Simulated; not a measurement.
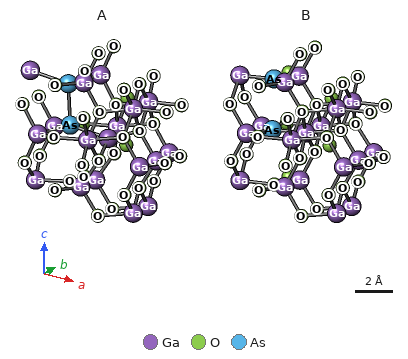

Two geometries of a defect cell of composition Ga48O70As2, drawn at one scale. One is the start of a relaxation, the other its converged end. The picture is a ball-and-stick view of the atoms within 5.0 Å of the atom that moves most (axes of the cell of the calculation (origin shifted)), seen slightly off an axis.

All numbers below come from DFT, PBEsol, PAW, plane waves. Set-up: plane-wave cutoff 420 eV; k-point mesh 1 × 1 × 1; mesh shifted by (0.25, 0.25, 0.25); no spin polarisation; atoms relaxed in a fixed cell; force threshold 0.03 eV/Å; at most 80 steps.

Question: Which geometry has the lower energy?

Answer: Structure A is the relaxed one. The atoms of the start lie slightly off their symmetric places, so part of the fall in energy undoes that. The largest move is that of a Ga atom, 0.48 Å along [2 0 −1]. Largest moves by element: Ga 0.48 Å, As 0.30 Å, O 0.26 Å. The cell doesn't change. Some distances before and after: As–As 2.843 → 2.307 Å, As–Ga 1.769 → 2.243 Å, As–Ga 1.813 → 2.243 Å, As–Ga 1.887 → 2.243 Å. New bonds form, among them: As–As (2.84 → 2.31 Å). Among the angles between lasting bonds that change: O–Ga–As 170.2° → 148.3°, O–Ga–As 113.0° → 98.2°, O–Ga–As 111.3° → 98.2°. After 8 geometry steps the energy has fallen by 16.056 eV per cell of the calculation. The largest force component goes from 16 to 0.0031 eV/Å. The run may lie on a higher electronic state than the lowest, so the end point isn't shown to be the ground-state structure.

Timing: the PBEsol relaxation behind this (120 atoms in its input) took 11 s of wall time on one NVIDIA GB200 GPU, with 8 threads of Arm Neoverse V2. Launch command: `dft run in.yaml --threads 8 --pin off --max-ram 118750MiB --runs-dir r --events-out ev --progress --plain --backend cuda --devices 0, --max-vram 170GiB`. The host was shared, and the program was a development build.
